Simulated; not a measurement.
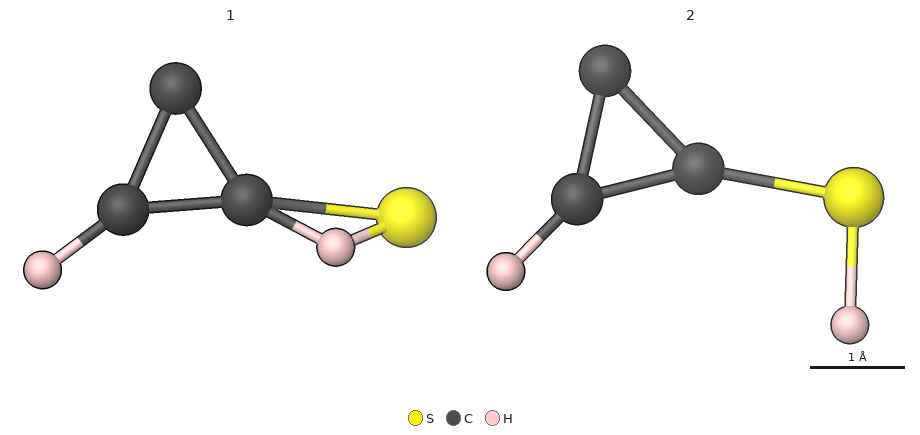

Two geometries of C3H2S, drawn at one scale. One is the start of a relaxation, the other its converged end. A ball-and-stick model, seen at a tilt.

Computed with RKS PBE-D4/def2-SVP. Settings: force threshold 0.03 eV/Å; at most 250 steps.

Which geometry has the lower energy?

Structure 2 is the relaxed one. An H atom moves most after the best rigid fit: 1.03 Å. Largest moves by element: H 1.03 Å, C 0.38 Å, S 0.34 Å. Near-neighbour distances that change, for instance: C–H 1.080 → 2.328 Å, H–S 0.968 → 1.370 Å, C–S 1.800 → 1.700 Å, C–C 1.415 → 1.449 Å. Bonds break, among them: C–H (1.08 → 2.33 Å). Among the angles between lasting bonds that change: C–S–H 30.2° → 98.1°, S–C–C 126.3° → 143.9°, S–C–C 162.1° → 155.6°. Over 12 accepted moves (13 points after the start) the energy falls by 8.675 eV. Largest force component: 28 eV/Å at the start, 0.02 eV/Å at the end. The line search rejected the trial step at point 11 of the run, counted from 0. Cost: 16 s on 2 threads of Intel Xeon Platinum 8259CL @ 2.50GHz, on a shared host.
